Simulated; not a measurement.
# Neighbours in CS₂, shell by shell

CS₂ in the trigonal space group P3̄m1, with a = 2.883 Å and c = 5.767 Å. Cell and atoms were relaxed with PBE with D4 dispersion.

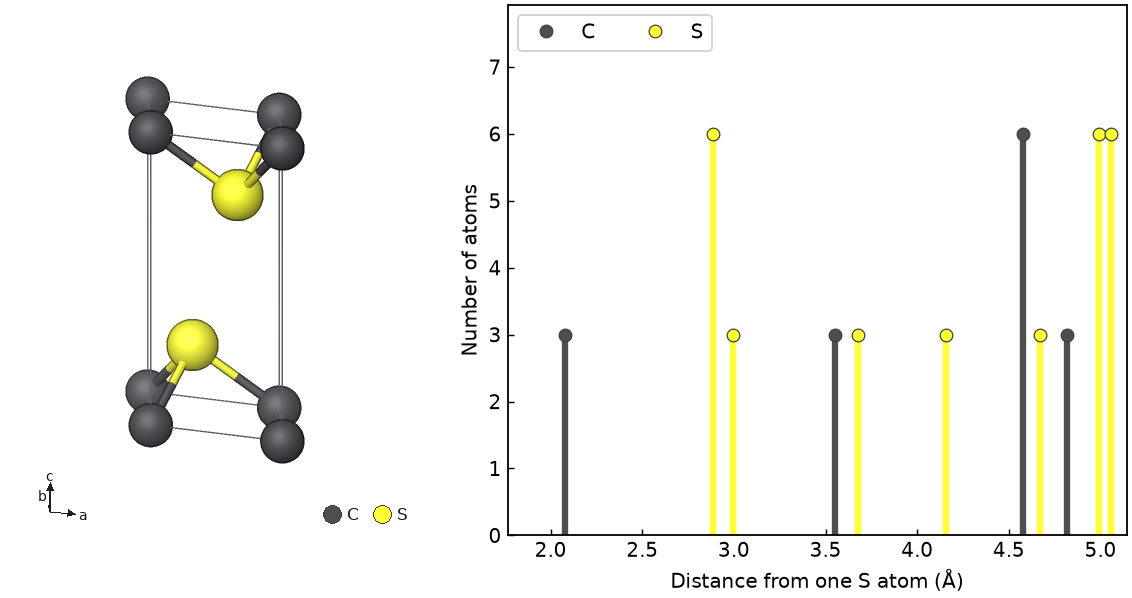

Counting outward from one S, the atoms come in shells: 3 C at 2.08 Å, 6 S at 2.88 Å, 3 S at 2.99 Å and 3 C at 3.55 Å. A pair distribution function has its peaks at these distances, each broadened by the atoms' motion. The nearest other S atoms lie 2.88 Å away, 1.39 times as far as the first shell.

```
distance (Å)  element  atoms
       2.078        C      3
       2.883        S      6
       2.994        S      3
       3.554        C      3
       3.677        S      3
       4.156        S      3
       4.577        C      6
       4.673        S      3
       4.819        C      3
       4.994        S      6
       5.059        S      6
```

The structure was constructed for the calculation and doesn't come from an experiment.

Cost of the run (cell relaxation, PBE+D4, CS2, 3 atoms, k-mesh 18×18×8, cutoff 420 eV): 22 s of wall time on 2 threads of Arm Neoverse V1, shared host.
